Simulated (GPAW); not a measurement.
## Magnetic state of Fe2 Mo2 Fe2 001 from several starts

Wanted: the moments of Fe2 Mo2 Fe2 001 and the energy of each order that was tried.

Main program and level: GPAW 26.7.0; PBE; plane waves with GPAW's PAW setups, scalar-relativistic.

### Step 1. The structure

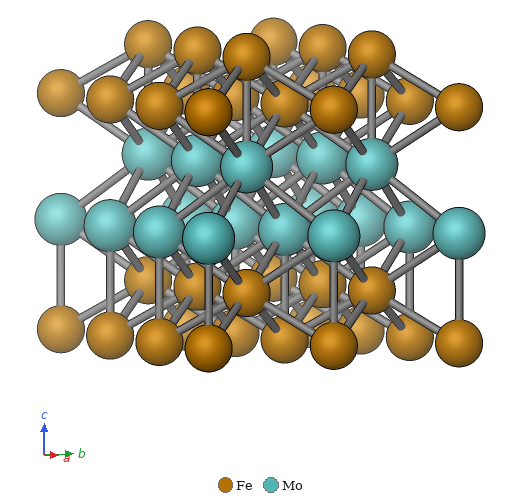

The starting structure, seen from the side, with the c axis up (iron orange, molybdenum teal). 3×2×1 cells are drawn. Some periodic images of atoms are drawn too.

The cell holds 6 atoms: 4 Fe and 2 Mo. Cell: a = 3.147 Å, b = 3.147 Å, c = 18.721 Å, α = 90.0°, β = 90.0°, γ = 90.0°. ideal sites on the substrate's mesh, layer spacings from atomic volumes, unrelaxed, 12 A of vacuum. Vacuum lies along c.

### Step 2. Start 1: ferro ++++

The parallel start comes first: it fits the smallest cell, keeps the most symmetry and shows whether parallel moments form.

File order1.py:

```python
import json
import numpy as np
from ase import Atoms
from ase.parallel import paropen, parprint
from gpaw import GPAW

atoms = Atoms(['Fe', 'Fe', 'Mo', 'Mo', 'Fe', 'Fe'],
    cell=[[3.147, 0.0, 0.0],
         [0.0, 3.147, 0.0],
         [0.0, 0.0, 18.720782]],
    scaled_positions=[[0.0, 0.0, 0.320499],
         [0.5, 0.5, 0.384144],
         [0.0, 0.0, 0.457983],
         [0.5, 0.5, 0.542017],
         [0.0, 0.0, 0.615856],
         [0.5, 0.5, 0.679501]],
    pbc=True,
    magmoms=[2.6, 2.6, 0.0, 0.0, 2.6, 2.6])
atoms.calc = GPAW(mode={'name': 'pw', 'ecut': 450},
    xc='PBE',
    kpts={'size': (20, 20, 1), 'gamma': True},
    occupations={'name': 'fermi-dirac', 'width': 0.05},
    convergence={'density': 1e-05, 'energy': 1e-05},
    maxiter=200,
    mixer={'name': 'pulay', 'beta': 0.03, 'nmaxold': 8, 'weight': 100},
    symmetry={'tolerance': 1e-4},
    txt='order1.txt')
e = atoms.get_potential_energy(force_consistent=True)
res = {'free_energy': e, 'energy_sigma0': atoms.get_potential_energy(), 'fermi_energy': atoms.calc.get_fermi_level()}
res['moments'] = atoms.get_magnetic_moments().tolist()
res['total'] = atoms.get_magnetic_moment()
parprint('site moments (muB):', np.round(res['moments'], 3))
parprint(f"total moment: {res['total']:.3f} muB")
parprint(f'free energy: {e:.6f} eV')
atoms.calc.write('order1.gpw')
with paropen('results.json', 'w') as f:
    json.dump(res, f)
```

On the command line:

```console
$ OMP_NUM_THREADS=1 mpirun -n 4 gpaw python order1.py > order1.log
```

Numbers of over 12 decimals in the logs are rounded to 6 here.

The log of the run:

```text
site moments (muB): [ 2.812  1.955 -0.217 -0.217  1.955  2.812]
total moment: 9.198 muB
free energy: -54.698117 eV

--- order1.txt ---
Input parameters:
  mode=PW(ecut=450),
  convergence={'density': 1e-05, 'energy': 1e-05},
  kpts=MonkhorstPack(size=(20, 20, 1), gamma=True),
  maxiter=200,
  mixer=Pulay(name='pulay', nmaxold=8, beta=0.03, weight=100, sigma=0.015, g_ss=None),
  occupations=Occupations(name='fermi-dirac', width=0.05),
  symmetry=Symmetry(tolerance=0.0001),
  xc=XC(name='PBE')

Diagonalizing LCAO Hamiltonian
Converting LCAO to pw mode
   .-------.
  /|       |
 * |       |
 | |       |
 | |       |
 | |       |
 | |       |
 | |       |
 | |  Fe   |
 | |       |
 | |       |
 Fe|       |
 | |  Mo   |
 | |       |
 Mo|       |
 | |  Fe   |
 | |       |
 | |       |
 Fe|       |
 | |       |
 | |       |
 | |       |
 | |       |
 | .-------.
 |/       /
 *-------*

Atoms  # Å, Bohr magnetons
|   | symbol |        x |        y |         z |    initial magnetic moments |
|---|--------|----------|----------|-----------|-----------------------------|
| 0 |     Fe | 0.000000 | 0.000000 |  5.999992 | ( 0.0000,  0.0000,  2.6000) |
| 1 |     Fe | 1.573500 | 1.573500 |  7.191476 | ( 0.0000,  0.0000,  2.6000) |
| 2 |     Mo | 0.000000 | 0.000000 |  8.573800 | ( 0.0000,  0.0000,  0.0000) |
| 3 |     Mo | 1.573500 | 1.573500 | 10.146982 | ( 0.0000,  0.0000,  0.0000) |
| 4 |     Fe | 0.000000 | 0.000000 | 11.529306 | ( 0.0000,  0.0000,  2.6000) |
| 5 |     Fe | 1.573500 | 1.573500 | 12.720790 | ( 0.0000,  0.0000,  2.6000) |

Unit cell  # Å
| periodic |        x |        y |         z |   lengths |    angles |
|----------|----------|----------|-----------|-----------|-----------|
|      yes | 3.147000 | 0.000000 |  0.000000 |  3.147000 | 90.000000 |
|      yes | 0.000000 | 3.147000 |  0.000000 |  3.147000 | 90.000000 |
|      yes | 0.000000 | 0.000000 | 18.720782 | 18.720782 | 90.000000 |

Number of symmetries: 8

BZ-sampling:
  Number of BZ points: 400
  Number of IBZ points: 66

  Monkhorst-Pack size: [20, 20, 1]
  Monkhorst-Pack shift: [0.025, 0.025, 0.0]

K-points  # in reciprocal-cell coordinates
|     |                                coordinates |     weight |
|-----|--------------------------------------------|------------|
|   0 | ( -0.00000000,  -0.00000000,   0.00000000) | 0.00250000 |
|   1 | (  0.05000000,  -0.00000000,   0.00000000) | 0.01000000 |
|   2 | (  0.05000000,   0.05000000,   0.00000000) | 0.01000000 |
|   3 | (  0.10000000,  -0.00000000,   0.00000000) | 0.01000000 |
|   4 | (  0.10000000,   0.05000000,   0.00000000) | 0.02000000 |
|   5 | (  0.10000000,   0.10000000,   0.00000000) | 0.01000000 |
|   6 | (  0.15000000,  -0.00000000,   0.00000000) | 0.01000000 |
|   7 | (  0.15000000,   0.05000000,   0.00000000) | 0.02000000 |
|   8 | (  0.15000000,   0.10000000,   0.00000000) | 0.02000000 |
|   9 | (  0.15000000,   0.15000000,   0.00000000) | 0.01000000 |
| ... |                                            |            |
|  65 | (  0.50000000,   0.50000000,   0.00000000) | 0.00250000 |

Plane wave coefficients: 4077
Cutoff: 450.000000 eV

Spin-components: 2 (collinear spins)
Bands:           47
Projectors:      36
Spin-degeneracy: 1
Datatype:        complex128

Parallelization:
  kpt:    4
  domain: 1
  band:   1

Density:
  Valence electrons: 60.0
  Components: 2
  Grid points: [16 16 96]
  Charge: 0.0  # |e|

Potential:
  Grid points: [16 16 96]

species:
  Fe:
    name:    Iron
    Z:       26.0
    valence: 8
    core:    18
    charge:  0.0  # [|e|]
    compensation charges:
      type: gauss
      rc: 0.33  # [Å]
      lmax: 2
    cutoffs:
      filter: 2.06  # [Å]
      core: 2.67  # [Å]
    projectors
    | kind |    occ | energy [eV] | rcut [Å] |
    |------|--------|-------------|----------|
    |   4s |  2.000 |      -5.291 |    1.164 |
    |   4p |  0.000 |      -1.326 |    1.058 |
    |   3d |  6.000 |      -7.505 |    1.058 |
    |    s |        |      21.920 |    1.164 |
    |    p |        |      25.885 |    1.058 |
    |    d |        |      19.706 |    1.058 |

    Using partial waves for Fe as LCAO basis

  Mo:
    name:    Molybdenum
    Z:       42.0
    valence: 14
    core:    28
    charge:  0.0  # [|e|]
    compensation charges:
      type: gauss
      rc: 0.38  # [Å]
      lmax: 2
    cutoffs:
      filter: 2.16  # [Å]
      core: 1.42  # [Å]
    projectors
    | kind |    occ | energy [eV] | rcut [Å] |
    |------|--------|-------------|----------|
    |   4s |  2.000 |     -64.307 |    1.238 |
    |   5s |  1.000 |      -4.084 |    1.238 |
    |   4p |  6.000 |     -38.491 |    1.296 |
    |   5p |  0.000 |      -1.044 |    1.296 |
    |   4d |  5.000 |      -3.754 |    1.296 |
    |    d |        |      23.458 |    1.296 |

    Using partial waves for Mo as LCAO basis

Reference energy: -358745.963663  # eV

eigensolver:
  PPCG
  Converge bands: occupied
  niter=2

density mixing:
  Pulay-Mixer
  Linear mixing parameters: 0.03
  Old densities: 8
  Fourier metric: weight=100, sigma=0.015

occupation numbers:
  Fermi-Dirac:
    width: 0.0500  # eV

poisson solver:
  ecut: 3600.000000  # eV

xc functional:
  name: PBE with 2 nearest neighbor stencil

convergence criteria:
- Maximum integral of absolute [dens]ity change: 1e-05 electrons / valence electron
- Maximum [total energy] change in last 3 cyles: 1e-05 eV / valence electron
- Maximum integral of absolute [eigenst]ate change: 4e-08 eV^2 / valence electron
maximum number of iterations: 200

SCF iterations
|iter     |      energy | eigst |  dens |  magmom |
|---------|-------------|-------|-------|---------|
|iter:   1|       0s |  -60.651050 | +0.40 |       | +10.4200|
|iter:   2|       5s |  -57.967935 | -1.07 | -0.70 | +10.3353|
|iter:   3|      11s |  -56.723163 | -1.66 | -0.82 | +10.2637|
|iter:   4|      16s |  -56.041364 | -2.01 | -0.94 | +10.2056|
|iter:   5|      21s |  -54.542458 | -0.70 | -0.98 |  +9.9068|
|iter:   6|      26s |  -54.508305 | -2.11 | -1.22 |  +9.9136|
|iter:   7|      31s |  -54.467156 | -2.74 | -1.24 |  +9.8876|
|iter:   8|      36s |  -54.474654 | -1.95 | -1.29 |  +9.7379|
|iter:   9|      42s |  -54.461617 | -3.00 | -1.46 |  +9.7610|
|iter:  10|      47s |  -54.567078 | -2.26 | -1.47 |  +9.6508|
[... 32 iterations left out ...]
|iter:  43|     210s |  -54.665416c| -8.21c| -4.58 |  +9.1992|
|iter:  44|     212s |  -54.665416c| -8.23c| -4.63 |  +9.1992|
|iter:  45|     215s |  -54.665416c| -8.36c| -4.68 |  +9.1992|
|iter:  46|     217s |  -54.665416c| -8.62c| -4.75 |  +9.1991|
|iter:  47|     220s |  -54.665416c| -8.97c| -4.78 |  +9.1991|
|iter:  48|     222s |  -54.665417c| -8.85c| -4.81 |  +9.1989|
|iter:  49|     225s |  -54.665417c| -9.04c| -4.84 |  +9.1988|
|iter:  50|     227s |  -54.665417c| -9.02c| -4.90 |  +9.1987|
|iter:  51|     230s |  -54.665417c| -8.48c| -4.92 |  +9.1985|
|iter:  52|     233s |  -54.665417c| -8.97c| -5.11c|  +9.1984|

Converged in 52 steps
Energy contributions relative to reference atoms: (reference = -358745.963663)

Energy contributions:
  Kinetic:           0.071474
  Coulomb:          -7.196772
  Zero:             -0.032639
  External:          0.000000
  Xc:              -47.474780
  Entropy:          -0.065400
  Spinorbit:         0.000000
  ----------------------------
  Free energy:     -54.698117
  Extrapolated:    -54.665417

dipole moment: (-27.125196, -27.125196, -0.000366)  # |e|*Ang

Total magnetic moment: (0.000000, 0.000000, 9.198412)

Local magnetic moments
|        x |        y |         z |
|----------|----------|-----------|
| 0.000000 | 0.000000 |  2.811783 |  # Fe   0
| 0.000000 | 0.000000 |  1.954715 |  # Fe   1
| 0.000000 | 0.000000 | -0.216639 |  # Mo   2
| 0.000000 | 0.000000 | -0.216639 |  # Mo   3
| 0.000000 | 0.000000 |  1.954714 |  # Fe   4
| 0.000000 | 0.000000 |  2.811783 |  # Fe   5

Fermi level: 2.759
Eigenvalues  # (at kpt = [-0.000, -0.000, 0.000])
| band index |      eig [eV] | occ [0-1] |      eig [eV] | occ [0-1] |
|------------|---------------|-----------|---------------|-----------|
|          0 |       -58.276 |     1.000 |       -58.410 |     1.000 |
|        ... |               |           |               |           |
|         23 |         0.495 |     1.000 |         2.466 |     0.997 |
|         24 |         0.810 |     1.000 |         2.466 |     0.997 |
|         25 |         0.841 |     1.000 |         2.522 |     0.991 |
|         26 |         0.903 |     1.000 |         2.807 |     0.275 |
|         27 |         0.903 |     1.000 |         2.822 |     0.219 |
|         28 |         1.004 |     1.000 |         2.822 |     0.219 |
|         29 |         1.004 |     1.000 |         2.883 |     0.077 |
|         30 |         1.273 |     1.000 |         3.059 |     0.002 |
|         31 |         1.627 |     1.000 |         3.688 |     0.000 |
|         32 |         1.811 |     1.000 |         3.688 |     0.000 |
|         33 |         2.253 |     1.000 |         3.869 |     0.000 |
|         34 |         2.253 |     1.000 |         3.893 |     0.000 |
|         35 |         3.181 |     0.000 |         4.214 |     0.000 |
|         36 |         3.302 |     0.000 |         4.409 |     0.000 |
|         37 |         3.333 |     0.000 |         4.437 |     0.000 |
|        ... |               |           |               |           |
|         46 |         9.610 |     0.000 |         9.878 |     0.000 |

No gap
No difference between direct/indirect transitions
```

Elapsed: 4.1 min, on 4 MPI ranks of INTEL XEON PLATINUM 8581C at 2.10GHz (Emerald Rapids), shared host; peak memory 1.3 GiB.

Spin moment in the augmentation sphere by atom:

```
atom  spin moment in the augmentation sphere (μB)
 Fe1                                         2.81
 Fe2                                         1.95
 Mo3                                        -0.22
 Mo4                                        -0.22
 Fe5                                         1.95
 Fe6                                         2.81
```

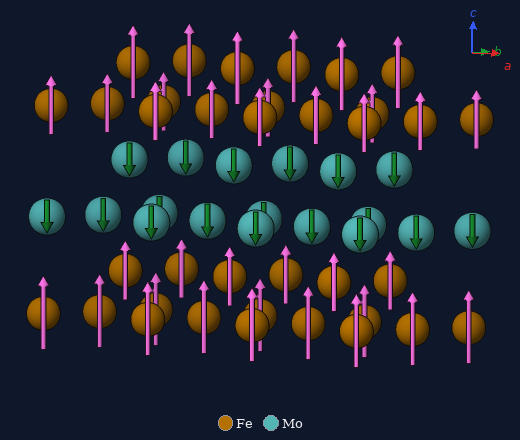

Spin moment in the augmentation sphere as arrows, the longest 2.81 μB. Up and down stand for the sign. Arrows give size and sign along the axis of quantisation, drawn up and down the page. Each arrow also spans its atom, so small moments look longer than they are. The two directions have two colours. 3×2×1 cells are drawn. Some periodic images of atoms are drawn too.

Read from the output:

| Quantity | Value |
| --- | --- |
| magnetization | 9.198 μB |
| final state | ferromagnetic |

After 52 cycles the largest moment stands at 2.81 μB.

[end of part 1 of 2]

[Logs and program files are shortened in this print: banners, set-up blocks, solver, clock and traceback lines can be left out without a mark of their own.]

[Logs are printed without paths, hosts, clocks, repeated set-up lines and the standing remarks that a program may print on its own settings, such as how far it seeks lower states.]

[Hosts, paths, dates, database ids (printed as entryN), source tags and the programs' standing remarks are cut or masked in the printed files.]

[Where a cell is said to come from a database of computed structures, the database is the Materials Project.]
